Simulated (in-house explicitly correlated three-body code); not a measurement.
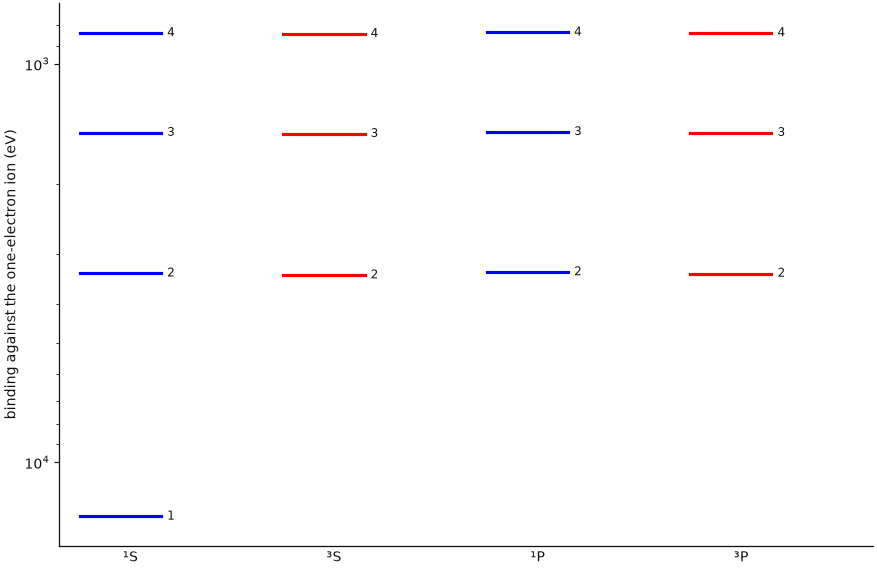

Two electrons around a point charge Z = 32.319. Computed variationally in 260 exponentially correlated functions with an in-house code, non-relativistic, converged to about 10⁻⁸ of the energy. The plot shows the bound S and P states that converged, by term and principal number n, on a logarithmic scale of binding.

Describe the level scheme.

Answer. The ground state is bound by 13.67 keV. The n = 2 states drawn run, from the deepest, 2 ³S (3389 eV), 2 ³P (3356 eV), 2 ¹S (3352 eV), 2 ¹P (3329 eV). Exchange puts 2 ³S below 2 ¹S by 36.8 eV and 2 ³P below 2 ¹P by 27.8 eV. Quantum defects n − (Z − 1)/√(2 E(binding)): 2 ³S 0.016, 2 ³P 0.006, 2 ¹S 0.005, 2 ¹P −0.002.

Run time: the run behind this took 71 s (wall time) on one thread of Arm Neoverse N1. The host was shared with other jobs, which can slow a run.
